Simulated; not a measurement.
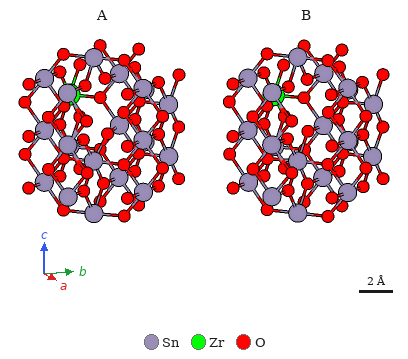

Two geometries of a defect cell of composition Sn22ZrO48, drawn at one scale. One is the start of a relaxation, the other its converged end. The picture is a ball-and-stick view of the atoms within 5.8 Å of the atom that moves most (axes of the cell of the calculation (origin shifted)), seen slightly off an axis.

Method: DFT, PBEsol, PAW, plane waves. Settings: plane-wave cutoff 420 eV; k-point mesh 1 × 1 × 1; mesh shifted by (0.25, 0.25, 0.25); collinear spin; atoms relaxed in a fixed cell; force threshold 0.03 eV/Å; at most 80 steps.

Question: Which geometry has the lower energy?

Answer: Structure A is the relaxed one. An O atom moves most: 0.27 Å along [1 3 −2]. Largest moves by element: O 0.27 Å, Sn 0.08 Å, Zr 0.05 Å. The cell stays as it was. Among the contacts that change: O–Sn 2.002 → 2.080 Å, O–Sn 1.993 → 2.064 Å, O–Sn 2.110 → 2.042 Å, O–Sn 2.091 → 2.023 Å. Among the angles between lasting bonds that change: Sn–O–Sn 127.8° → 136.8°, O–Sn–O 90.7° → 82.3°, O–Sn–O 179.0° → 171.9°. Over 6 geometry steps the energy falls by 0.973 eV per cell of the calculation. The largest force component goes from 1.6 to 0.013 eV/Å.

The PBEsol relaxation behind this (71 atoms in its input) took 29 s (wall time) on one NVIDIA GB300 GPU, with 8 threads of Arm Neoverse V2. The command was `dft run in.yaml --threads 8 --pin off --max-ram 118750MiB --runs-dir r --events-out ev --progress --plain --backend cuda --devices 0,`. The host was shared, and the program was a development build.
